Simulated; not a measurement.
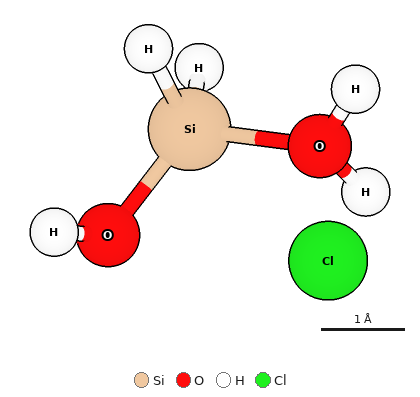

The starting structure (ball-and-stick view, seen at a tilt). Bond lengths as drawn: H–O 0.94 to 1.01 Å, H–Si 1.45 to 1.49 Å and O–Si 1.63 to 1.83 Å.

# Molecular dynamics of SiH5ClO2 (part 1 of 5)

System: SiH5ClO2.
Method: RHF/def2-SVP.

It belongs to a series of runs on one base structure; here: dynamics from the highest image of the converged band.

The program's output
```
Engine: dft, x86_64-unknown-linux-gnu
Functional definition: HF
  exchange = exact_x
  correlation = 0
892 factors; integrals over basis functions are off by at most 3.5e-4 eV
mean field evaluation 1: about -24507.6652 eV, gradient 3.8e1 eV
mean field evaluation 2: about -24507.6666 eV, gradient 3.8e1 eV
mean field evaluation 4: about -24510.7137 eV, gradient 3.1e0 eV
mean field evaluation 8: about -24510.7410 eV, gradient 8.8e-5 eV
mean field -24510.74102221 eV, -900.7531185892 hartree, gradient 1.3e-5 eV, S^2 0.000000; 0 other end points of the search recorded, 0 dependent functions left out
the calculation of the forces begins
reference -24510.74102221 eV, -900.7531185892 hartree; 26, 26 occupied and 63, 63 virtual orbitals, 892 factors
md step     0: t =     0.00 fs  T =   300.0 K  F+E_penalty+E_count = -24510.74102221 eV  E_kin = 0.271446 eV  conserved = -24510.46957621 eV  (27 SCF iters)
these checks for a lower state are left out or cut short: starts, cluster_reference, orbital_swaps, neighbouring_geometries, increment
892 factors; integrals over basis functions are off by at most 3.5e-4 eV
mean field evaluation 16: about -24510.7287 eV, gradient 1.3e-4 eV
mean field -24510.72869197 eV, -900.7526654613 hartree, gradient 4.5e-6 eV, S^2 0.000000; 0 other end points of the search recorded, 0 dependent functions left out
the calculation of the forces begins
reference -24510.72869197 eV, -900.7526654613 hartree; 26, 26 occupied and 63, 63 virtual orbitals, 892 factors
md step     1: t =     0.50 fs  T =   286.8 K  F+E_penalty+E_count = -24510.72869197 eV  E_kin = 0.259511 eV  conserved = -24510.46918094 eV  (26 SCF iters)
[... from here on the SCF iterations and repeated set-up lines of each step are left out, up to the last step ...]
md step     2: t =     1.00 fs  T =   253.9 K  F+E_penalty+E_count = -24510.69802467 eV  E_kin = 0.229739 eV  conserved = -24510.46828531 eV  (26 SCF iters)
md step     3: t =     1.50 fs  T =   215.9 K  F+E_penalty+E_count = -24510.66270664 eV  E_kin = 0.195345 eV  conserved = -24510.46736184 eV  (26 SCF iters)
md step     4: t =     2.00 fs  T =   187.8 K  F+E_penalty+E_count = -24510.63684974 eV  E_kin = 0.169930 eV  conserved = -24510.46692008 eV  (26 SCF iters)
md step     5: t =     2.50 fs  T =   177.0 K  F+E_penalty+E_count = -24510.62729492 eV  E_kin = 0.160164 eV  conserved = -24510.46713130 eV  (26 SCF iters)
md step     6: t =     3.00 fs  T =   180.4 K  F+E_penalty+E_count = -24510.63097926 eV  E_kin = 0.163266 eV  conserved = -24510.46771337 eV  (26 SCF iters)
md step     7: t =     3.50 fs  T =   188.8 K  F+E_penalty+E_count = -24510.63901157 eV  E_kin = 0.170792 eV  conserved = -24510.46821992 eV  (27 SCF iters)
md step     8: t =     4.00 fs  T =   193.4 K  F+E_penalty+E_count = -24510.64337838 eV  E_kin = 0.174992 eV  conserved = -24510.46838599 eV  (26 SCF iters)
md step     9: t =     4.50 fs  T =   191.2 K  F+E_penalty+E_count = -24510.64117950 eV  E_kin = 0.172958 eV  conserved = -24510.46822132 eV  (27 SCF iters)
md step    10: t =     5.00 fs  T =   184.4 K  F+E_penalty+E_count = -24510.63471655 eV  E_kin = 0.166805 eV  conserved = -24510.46791144 eV  (26 SCF iters)
md step    11: t =     5.50 fs  T =   178.0 K  F+E_penalty+E_count = -24510.62871933 eV  E_kin = 0.161032 eV  conserved = -24510.46768766 eV  (27 SCF iters)
md step    12: t =     6.00 fs  T =   175.8 K  F+E_penalty+E_count = -24510.62674218 eV  E_kin = 0.159030 eV  conserved = -24510.46771263 eV  (26 SCF iters)
md step    13: t =     6.50 fs  T =   177.5 K  F+E_penalty+E_count = -24510.62861165 eV  E_kin = 0.160623 eV  conserved = -24510.46798906 eV  (26 SCF iters)
md step    14: t =     7.00 fs  T =   179.0 K  F+E_penalty+E_count = -24510.63033671 eV  E_kin = 0.161985 eV  conserved = -24510.46835183 eV  (26 SCF iters)
md step    15: t =     7.50 fs  T =   174.6 K  F+E_penalty+E_count = -24510.62659090 eV  E_kin = 0.158020 eV  conserved = -24510.46857058 eV  (26 SCF iters)
md step    16: t =     8.00 fs  T =   161.1 K  F+E_penalty+E_count = -24510.61424009 eV  E_kin = 0.145754 eV  conserved = -24510.46848618 eV  (26 SCF iters)
md step    17: t =     8.50 fs  T =   140.1 K  F+E_penalty+E_count = -24510.59485513 eV  E_kin = 0.126773 eV  conserved = -24510.46808172 eV  (27 SCF iters)
md step    18: t =     9.00 fs  T =   118.8 K  F+E_penalty+E_count = -24510.57498948 eV  E_kin = 0.107493 eV  conserved = -24510.46749673 eV  (26 SCF iters)
md step    19: t =     9.50 fs  T =   107.0 K  F+E_penalty+E_count = -24510.56387401 eV  E_kin = 0.096850 eV  conserved = -24510.46702421 eV  (26 SCF iters)
md step    20: t =    10.00 fs  T =   112.4 K  F+E_penalty+E_count = -24510.56874190 eV  E_kin = 0.101741 eV  conserved = -24510.46700104 eV  (29 SCF iters)
md step    21: t =    10.50 fs  T =   135.0 K  F+E_penalty+E_count = -24510.58972153 eV  E_kin = 0.122186 eV  conserved = -24510.46753504 eV  (26 SCF iters)
md step    22: t =    11.00 fs  T =   165.8 K  F+E_penalty+E_count = -24510.61831642 eV  E_kin = 0.149976 eV  conserved = -24510.46833995 eV  (26 SCF iters)
md step    23: t =    11.50 fs  T =   191.0 K  F+E_penalty+E_count = -24510.64174309 eV  E_kin = 0.172804 eV  conserved = -24510.46893876 eV  (27 SCF iters)
md step    24: t =    12.00 fs  T =   200.2 K  F+E_penalty+E_count = -24510.65017478 eV  E_kin = 0.181150 eV  conserved = -24510.46902442 eV  (27 SCF iters)
md step    25: t =    12.50 fs  T =   191.2 K  F+E_penalty+E_count = -24510.64161609 eV  E_kin = 0.173006 eV  conserved = -24510.46861037 eV  (26 SCF iters)
md step    26: t =    13.00 fs  T =   170.2 K  F+E_penalty+E_count = -24510.62193734 eV  E_kin = 0.153992 eV  conserved = -24510.46794547 eV  (27 SCF iters)
md step    27: t =    13.50 fs  T =   147.9 K  F+E_penalty+E_count = -24510.60114185 eV  E_kin = 0.133790 eV  conserved = -24510.46735215 eV  (27 SCF iters)
md step    28: t =    14.00 fs  T =   134.0 K  F+E_penalty+E_count = -24510.58831494 eV  E_kin = 0.121230 eV  conserved = -24510.46708490 eV  (25 SCF iters)
md step    29: t =    14.50 fs  T =   133.0 K  F+E_penalty+E_count = -24510.58758865 eV  E_kin = 0.120361 eV  conserved = -24510.46722728 eV  (26 SCF iters)
md step    30: t =    15.00 fs  T =   142.7 K  F+E_penalty+E_count = -24510.59676917 eV  E_kin = 0.129096 eV  conserved = -24510.46767299 eV  (26 SCF iters)
md step    31: t =    15.50 fs  T =   155.6 K  F+E_penalty+E_count = -24510.60895536 eV  E_kin = 0.140762 eV  conserved = -24510.46819315 eV  (25 SCF iters)
md step    32: t =    16.00 fs  T =   163.1 K  F+E_penalty+E_count = -24510.61614552 eV  E_kin = 0.147615 eV  conserved = -24510.46853028 eV  (25 SCF iters)
md step    33: t =    16.50 fs  T =   160.1 K  F+E_penalty+E_count = -24510.61333006 eV  E_kin = 0.144848 eV  conserved = -24510.46848238 eV  (25 SCF iters)
md step    34: t =    17.00 fs  T =   147.6 K  F+E_penalty+E_count = -24510.60158575 eV  E_kin = 0.133572 eV  conserved = -24510.46801397 eV  (25 SCF iters)
md step    35: t =    17.50 fs  T =   133.8 K  F+E_penalty+E_count = -24510.58839353 eV  E_kin = 0.121024 eV  conserved = -24510.46736975 eV  (25 SCF iters)
md step    36: t =    18.00 fs  T =   128.9 K  F+E_penalty+E_count = -24510.58367647 eV  E_kin = 0.116665 eV  conserved = -24510.46701127 eV  (25 SCF iters)
md step    37: t =    18.50 fs  T =   138.8 K  F+E_penalty+E_count = -24510.59283687 eV  E_kin = 0.125570 eV  conserved = -24510.46726663 eV  (26 SCF iters)
md step    38: t =    19.00 fs  T =   159.1 K  F+E_penalty+E_count = -24510.61197844 eV  E_kin = 0.143978 eV  conserved = -24510.46800008 eV  (25 SCF iters)
md step    39: t =    19.50 fs  T =   178.2 K  F+E_penalty+E_count = -24510.62995660 eV  E_kin = 0.161240 eV  conserved = -24510.46871648 eV  (25 SCF iters)
md step    40: t =    20.00 fs  T =   184.3 K  F+E_penalty+E_count = -24510.63575751 eV  E_kin = 0.166777 eV  conserved = -24510.46898099 eV  (25 SCF iters)
md step    41: t =    20.50 fs  T =   172.9 K  F+E_penalty+E_count = -24510.62517157 eV  E_kin = 0.156480 eV  conserved = -24510.46869189 eV  (25 SCF iters)
md step    42: t =    21.00 fs  T =   148.6 K  F+E_penalty+E_count = -24510.60255064 eV  E_kin = 0.134499 eV  conserved = -24510.46805212 eV  (25 SCF iters)
md step    43: t =    21.50 fs  T =   122.0 K  F+E_penalty+E_count = -24510.57780226 eV  E_kin = 0.110406 eV  conserved = -24510.46739669 eV  (28 SCF iters)
md step    44: t =    22.00 fs  T =   104.1 K  F+E_penalty+E_count = -24510.56118247 eV  E_kin = 0.094163 eV  conserved = -24510.46701961 eV  (25 SCF iters)
md step    45: t =    22.50 fs  T =   101.2 K  F+E_penalty+E_count = -24510.55864900 eV  E_kin = 0.091591 eV  conserved = -24510.46705769 eV  (25 SCF iters)
md step    46: t =    23.00 fs  T =   112.9 K  F+E_penalty+E_count = -24510.56965769 eV  E_kin = 0.102195 eV  conserved = -24510.46746223 eV  (25 SCF iters)
md step    47: t =    23.50 fs  T =   132.5 K  F+E_penalty+E_count = -24510.58790696 eV  E_kin = 0.119863 eV  conserved = -24510.46804413 eV  (25 SCF iters)
md step    48: t =    24.00 fs  T =   150.1 K  F+E_penalty+E_count = -24510.60437187 eV  E_kin = 0.135832 eV  conserved = -24510.46854015 eV  (25 SCF iters)
md step    49: t =    24.50 fs  T =   157.8 K  F+E_penalty+E_count = -24510.61151004 eV  E_kin = 0.142819 eV  conserved = -24510.46869153 eV  (26 SCF iters)
md step    50: t =    25.00 fs  T =   153.4 K  F+E_penalty+E_count = -24510.60722004 eV  E_kin = 0.138836 eV  conserved = -24510.46838378 eV  (27 SCF iters)
md step    51: t =    25.50 fs  T =   142.1 K  F+E_penalty+E_count = -24510.59638877 eV  E_kin = 0.128592 eV  conserved = -24510.46779684 eV  (27 SCF iters)
md step    52: t =    26.00 fs  T =   133.2 K  F+E_penalty+E_count = -24510.58793851 eV  E_kin = 0.120564 eV  conserved = -24510.46737491 eV  (26 SCF iters)
md step    53: t =    26.50 fs  T =   133.4 K  F+E_penalty+E_count = -24510.58816158 eV  E_kin = 0.120683 eV  conserved = -24510.46747830 eV  (27 SCF iters)
md step    54: t =    27.00 fs  T =   140.9 K  F+E_penalty+E_count = -24510.59548698 eV  E_kin = 0.127466 eV  conserved = -24510.46802061 eV  (26 SCF iters)
md step    55: t =    27.50 fs  T =   147.2 K  F+E_penalty+E_count = -24510.60176079 eV  E_kin = 0.133215 eV  conserved = -24510.46854531 eV  (26 SCF iters)
md step    56: t =    28.00 fs  T =   144.0 K  F+E_penalty+E_count = -24510.59895847 eV  E_kin = 0.130309 eV  conserved = -24510.46864941 eV  (27 SCF iters)
md step    57: t =    28.50 fs  T =   129.3 K  F+E_penalty+E_count = -24510.58528733 eV  E_kin = 0.117013 eV  conserved = -24510.46827385 eV  (26 SCF iters)
md step    58: t =    29.00 fs  T =   109.0 K  F+E_penalty+E_count = -24510.56628468 eV  E_kin = 0.098620 eV  conserved = -24510.46766470 eV  (27 SCF iters)
md step    59: t =    29.50 fs  T =    92.9 K  F+E_penalty+E_count = -24510.55119052 eV  E_kin = 0.084017 eV  conserved = -24510.46717311 eV  (26 SCF iters)
md step    60: t =    30.00 fs  T =    89.0 K  F+E_penalty+E_count = -24510.54756928 eV  E_kin = 0.080513 eV  conserved = -24510.46705584 eV  (26 SCF iters)
md step    61: t =    30.50 fs  T =    99.4 K  F+E_penalty+E_count = -24510.55729672 eV  E_kin = 0.089933 eV  conserved = -24510.46736365 eV  (26 SCF iters)
md step    62: t =    31.00 fs  T =   119.1 K  F+E_penalty+E_count = -24510.57570478 eV  E_kin = 0.107756 eV  conserved = -24510.46794866 eV  (26 SCF iters)
md step    63: t =    31.50 fs  T =   138.5 K  F+E_penalty+E_count = -24510.59385324 eV  E_kin = 0.125302 eV  conserved = -24510.46855148 eV  (26 SCF iters)
md step    64: t =    32.00 fs  T =   147.8 K  F+E_penalty+E_count = -24510.60263167 eV  E_kin = 0.133740 eV  conserved = -24510.46889205 eV  (27 SCF iters)
md step    65: t =    32.50 fs  T =   141.9 K  F+E_penalty+E_count = -24510.59718563 eV  E_kin = 0.128431 eV  conserved = -24510.46875499 eV  (29 SCF iters)
md step    66: t =    33.00 fs  T =   123.8 K  F+E_penalty+E_count = -24510.58017508 eV  E_kin = 0.112061 eV  conserved = -24510.46811360 eV  (26 SCF iters)
md step    67: t =    33.50 fs  T =   104.6 K  F+E_penalty+E_count = -24510.56190583 eV  E_kin = 0.094645 eV  conserved = -24510.46726046 eV  (26 SCF iters)
md step    68: t =    34.00 fs  T =    98.2 K  F+E_penalty+E_count = -24510.55558689 eV  E_kin = 0.088839 eV  conserved = -24510.46674781 eV  (27 SCF iters)
md step    69: t =    34.50 fs  T =   112.7 K  F+E_penalty+E_count = -24510.56897074 eV  E_kin = 0.101972 eV  conserved = -24510.46699859 eV  (27 SCF iters)
md step    70: t =    35.00 fs  T =   144.0 K  F+E_penalty+E_count = -24510.59817786 eV  E_kin = 0.130287 eV  conserved = -24510.46789085 eV  (26 SCF iters)
md step    71: t =    35.50 fs  T =   177.6 K  F+E_penalty+E_count = -24510.62955420 eV  E_kin = 0.160729 eV  conserved = -24510.46882560 eV  (26 SCF iters)
md step    72: t =    36.00 fs  T =   198.2 K  F+E_penalty+E_count = -24510.64854562 eV  E_kin = 0.179311 eV  conserved = -24510.46923435 eV  (26 SCF iters)
md step    73: t =    36.50 fs  T =   198.2 K  F+E_penalty+E_count = -24510.64833075 eV  E_kin = 0.179361 eV  conserved = -24510.46896949 eV  (27 SCF iters)
md step    74: t =    37.00 fs  T =   181.3 K  F+E_penalty+E_count = -24510.63235220 eV  E_kin = 0.164064 eV  conserved = -24510.46828788 eV  (26 SCF iters)
md step    75: t =    37.50 fs  T =   158.1 K  F+E_penalty+E_count = -24510.61066016 eV  E_kin = 0.143063 eV  conserved = -24510.46759700 eV  (26 SCF iters)
md step    76: t =    38.00 fs  T =   139.8 K  F+E_penalty+E_count = -24510.59373321 eV  E_kin = 0.126526 eV  conserved = -24510.46720694 eV  (26 SCF iters)
md step    77: t =    38.50 fs  T =   133.1 K  F+E_penalty+E_count = -24510.58760564 eV  E_kin = 0.120393 eV  conserved = -24510.46721229 eV  (26 SCF iters)
md step    78: t =    39.00 fs  T =   137.8 K  F+E_penalty+E_count = -24510.59223337 eV  E_kin = 0.124712 eV  conserved = -24510.46752167 eV  (26 SCF iters)
md step    79: t =    39.50 fs  T =   149.0 K  F+E_penalty+E_count = -24510.60279285 eV  E_kin = 0.134834 eV  conserved = -24510.46795886 eV  (26 SCF iters)
md step    80: t =    40.00 fs  T =   159.3 K  F+E_penalty+E_count = -24510.61245938 eV  E_kin = 0.144127 eV  conserved = -24510.46833224 eV  (26 SCF iters)
md step    81: t =    40.50 fs  T =   162.5 K  F+E_penalty+E_count = -24510.61551217 eV  E_kin = 0.147048 eV  conserved = -24510.46846404 eV  (27 SCF iters)
md step    82: t =    41.00 fs  T =   156.8 K  F+E_penalty+E_count = -24510.61015431 eV  E_kin = 0.141910 eV  conserved = -24510.46824438 eV  (27 SCF iters)
md step    83: t =    41.50 fs  T =   146.2 K  F+E_penalty+E_count = -24510.60004976 eV  E_kin = 0.132293 eV  conserved = -24510.46775715 eV  (27 SCF iters)
md step    84: t =    42.00 fs  T =   138.6 K  F+E_penalty+E_count = -24510.59278422 eV  E_kin = 0.125442 eV  conserved = -24510.46734224 eV  (26 SCF iters)
md step    85: t =    42.50 fs  T =   140.7 K  F+E_penalty+E_count = -24510.59464806 eV  E_kin = 0.127264 eV  conserved = -24510.46738455 eV  (26 SCF iters)
md step    86: t =    43.00 fs  T =   151.5 K  F+E_penalty+E_count = -24510.60502873 eV  E_kin = 0.137102 eV  conserved = -24510.46792679 eV  (26 SCF iters)
md step    87: t =    43.50 fs  T =   162.9 K  F+E_penalty+E_count = -24510.61591531 eV  E_kin = 0.147357 eV  conserved = -24510.46855852 eV  (27 SCF iters)
md step    88: t =    44.00 fs  T =   164.9 K  F+E_penalty+E_count = -24510.61795003 eV  E_kin = 0.149176 eV  conserved = -24510.46877428 eV  (28 SCF iters)
md step    89: t =    44.50 fs  T =   154.2 K  F+E_penalty+E_count = -24510.60791506 eV  E_kin = 0.139515 eV  conserved = -24510.46839995 eV  (26 SCF iters)
md step    90: t =    45.00 fs  T =   136.7 K  F+E_penalty+E_count = -24510.59141220 eV  E_kin = 0.123720 eV  conserved = -24510.46769248 eV  (27 SCF iters)
md step    91: t =    45.50 fs  T =   123.8 K  F+E_penalty+E_count = -24510.57910664 eV  E_kin = 0.111993 eV  conserved = -24510.46711387 eV  (26 SCF iters)
md step    92: t =    46.00 fs  T =   124.6 K  F+E_penalty+E_count = -24510.57979100 eV  E_kin = 0.112783 eV  conserved = -24510.46700820 eV  (26 SCF iters)
md step    93: t =    46.50 fs  T =   141.2 K  F+E_penalty+E_count = -24510.59512389 eV  E_kin = 0.127717 eV  conserved = -24510.46740727 eV  (26 SCF iters)
md step    94: t =    47.00 fs  T =   166.8 K  F+E_penalty+E_count = -24510.61901706 eV  E_kin = 0.150942 eV  conserved = -24510.46807474 eV  (27 SCF iters)
md step    95: t =    47.50 fs  T =   190.6 K  F+E_penalty+E_count = -24510.64113639 eV  E_kin = 0.172439 eV  conserved = -24510.46869726 eV  (26 SCF iters)
md step    96: t =    48.00 fs  T =   202.0 K  F+E_penalty+E_count = -24510.65176328 eV  E_kin = 0.182729 eV  conserved = -24510.46903431 eV  (26 SCF iters)
md step    97: t =    48.50 fs  T =   195.3 K  F+E_penalty+E_count = -24510.64569422 eV  E_kin = 0.176739 eV  conserved = -24510.46895533 eV  (26 SCF iters)
md step    98: t =    49.00 fs  T =   172.3 K  F+E_penalty+E_count = -24510.62437818 eV  E_kin = 0.155928 eV  conserved = -24510.46845049 eV  (26 SCF iters)
md step    99: t =    49.50 fs  T =   141.8 K  F+E_penalty+E_count = -24510.59595341 eV  E_kin = 0.128264 eV  conserved = -24510.46768933 eV  (26 SCF iters)
md step   100: t =    50.00 fs  T =   116.4 K  F+E_penalty+E_count = -24510.57237668 eV  E_kin = 0.105333 eV  conserved = -24510.46704342 eV  (26 SCF iters)
md step   101: t =    50.50 fs  T =   106.9 K  F+E_penalty+E_count = -24510.56361884 eV  E_kin = 0.096715 eV  conserved = -24510.46690424 eV  (27 SCF iters)
md step   102: t =    51.00 fs  T =   115.4 K  F+E_penalty+E_count = -24510.57181584 eV  E_kin = 0.104451 eV  conserved = -24510.46736485 eV  (26 SCF iters)
md step   103: t =    51.50 fs  T =   134.6 K  F+E_penalty+E_count = -24510.58994780 eV  E_kin = 0.121829 eV  conserved = -24510.46811846 eV  (26 SCF iters)
md step   104: t =    52.00 fs  T =   152.2 K  F+E_penalty+E_count = -24510.60643114 eV  E_kin = 0.137711 eV  conserved = -24510.46872016 eV  (27 SCF iters)
md step   105: t =    52.50 fs  T =   158.0 K  F+E_penalty+E_count = -24510.61188972 eV  E_kin = 0.142984 eV  conserved = -24510.46890525 eV  (26 SCF iters)
md step   106: t =    53.00 fs  T =   148.9 K  F+E_penalty+E_count = -24510.60340964 eV  E_kin = 0.134745 eV  conserved = -24510.46866495 eV  (25 SCF iters)
md step   107: t =    53.50 fs  T =   129.0 K  F+E_penalty+E_count = -24510.58489250 eV  E_kin = 0.116758 eV  conserved = -24510.46813489 eV  (26 SCF iters)
md step   108: t =    54.00 fs  T =   107.7 K  F+E_penalty+E_count = -24510.56492854 eV  E_kin = 0.097418 eV  conserved = -24510.46751066 eV  (26 SCF iters)
md step   109: t =    54.50 fs  T =    95.5 K  F+E_penalty+E_count = -24510.55348679 eV  E_kin = 0.086431 eV  conserved = -24510.46705619 eV  (27 SCF iters)
md step   110: t =    55.00 fs  T =   100.1 K  F+E_penalty+E_count = -24510.55760728 eV  E_kin = 0.090549 eV  conserved = -24510.46705782 eV  (28 SCF iters)
md step   111: t =    55.50 fs  T =   121.0 K  F+E_penalty+E_count = -24510.57712411 eV  E_kin = 0.109520 eV  conserved = -24510.46760415 eV  (26 SCF iters)
md step   112: t =    56.00 fs  T =   149.4 K  F+E_penalty+E_count = -24510.60356895 eV  E_kin = 0.135151 eV  conserved = -24510.46841764 eV  (26 SCF iters)
md step   113: t =    56.50 fs  T =   171.8 K  F+E_penalty+E_count = -24510.62447380 eV  E_kin = 0.155471 eV  conserved = -24510.46900294 eV  (26 SCF iters)
md step   114: t =    57.00 fs  T =   178.9 K  F+E_penalty+E_count = -24510.63083828 eV  E_kin = 0.161841 eV  conserved = -24510.46899757 eV  (27 SCF iters)
md step   115: t =    57.50 fs  T =   170.4 K  F+E_penalty+E_count = -24510.62260086 eV  E_kin = 0.154179 eV  conserved = -24510.46842143 eV  (26 SCF iters)
md step   116: t =    58.00 fs  T =   155.4 K  F+E_penalty+E_count = -24510.60832803 eV  E_kin = 0.140652 eV  conserved = -24510.46767557 eV  (26 SCF iters)
md step   117: t =    58.50 fs  T =   145.7 K  F+E_penalty+E_count = -24510.59915183 eV  E_kin = 0.131876 eV  conserved = -24510.46727610 eV  (26 SCF iters)
md step   118: t =    59.00 fs  T =   147.7 K  F+E_penalty+E_count = -24510.60107896 eV  E_kin = 0.133630 eV  conserved = -24510.46744934 eV  (26 SCF iters)
md step   119: t =    59.50 fs  T =   158.8 K  F+E_penalty+E_count = -24510.61160335 eV  E_kin = 0.143644 eV  conserved = -24510.46795984 eV  (27 SCF iters)
md step   120: t =    60.00 fs  T =   170.9 K  F+E_penalty+E_count = -24510.62305355 eV  E_kin = 0.154676 eV  conserved = -24510.46837774 eV  (26 SCF iters)
```

Timing: the run behind this (9 atoms in its input) needed 5.2 min (wall time) on one thread of AMD EPYC 7R43 (Zen 3), with a peak memory of 0.17 GiB. The command was `dft run input.yaml --threads 1 --pin off --max-ram 2048MiB --backend cpu --events-out ev --progress --plain --runs-dir out`. The host was shared with other jobs. The program was a development build.
